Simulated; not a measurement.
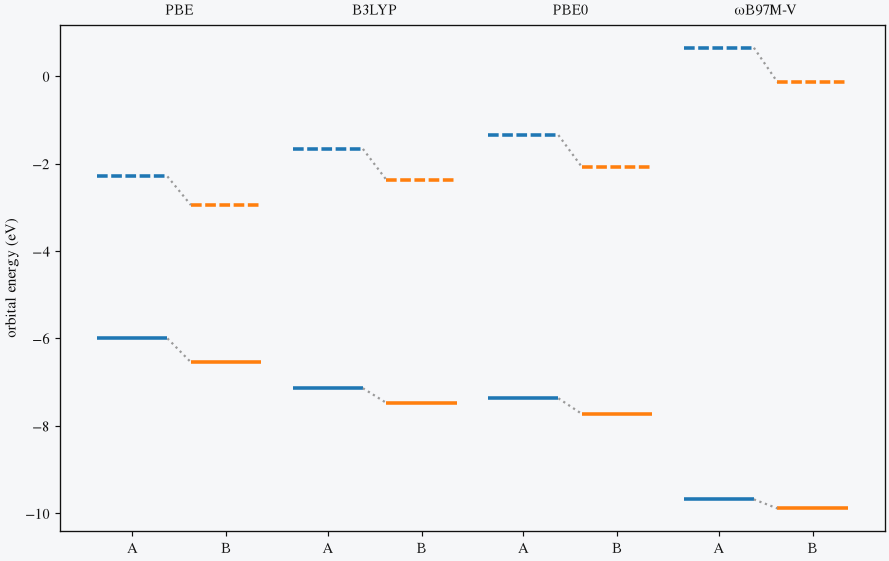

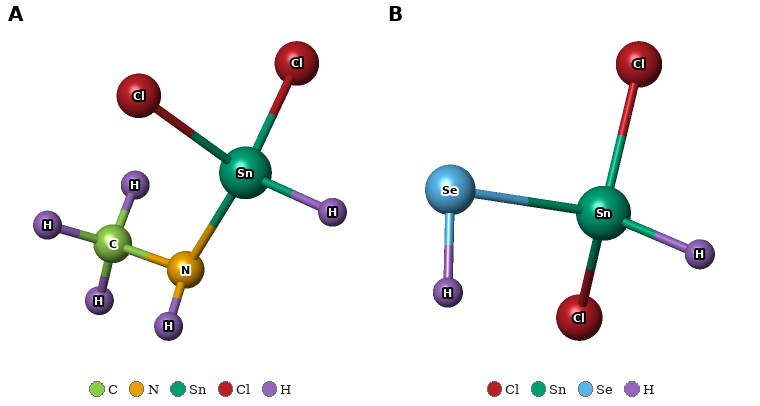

One change: A, CH₅Cl₂NSn (SMILES C[NH][SnH]([Cl])[Cl]), becomes B, SnH₂SeCl₂ (SMILES [Cl][SnH]([Cl])[SeH]). CH₄N (bound through N) on Sn is replaced by SeH. HOMO (solid) and LUMO (dashed) computed in def2-TZVPP at PBE0-D4/def2-TZVP geometries, both minima by their frequencies, gas phase. Empty levels above zero depend strongly on the basis.

Question: What does the change do to HOMO and LUMO?

Answer: PBE: the HOMO falls by 0.55 eV, the LUMO falls by 0.66 eV, and the separation goes from 3.71 to 3.59 eV. B3LYP: the HOMO falls by 0.34 eV, the LUMO falls by 0.71 eV, and the separation goes from 5.47 to 5.10 eV. PBE0: the HOMO falls by 0.36 eV, the LUMO falls by 0.73 eV, and the separation goes from 6.02 to 5.65 eV. ωB97M-V: the HOMO falls by 0.21 eV, the LUMO falls by 0.78 eV, and the separation goes from 10.33 to 9.76 eV.

Question: Do the functionals agree on the effect?

Answer: They agree on the direction for both levels; the HOMO shift lies between −0.55 and −0.21 eV and the LUMO shift between −0.78 and −0.66 eV, while the separations themselves differ by up to 6.6 eV between functionals.

Known limits of this run: core potentials past krypton; spin-orbit coupling is left out, and with Sn it can shift these values; one conformer of each flexible molecule.
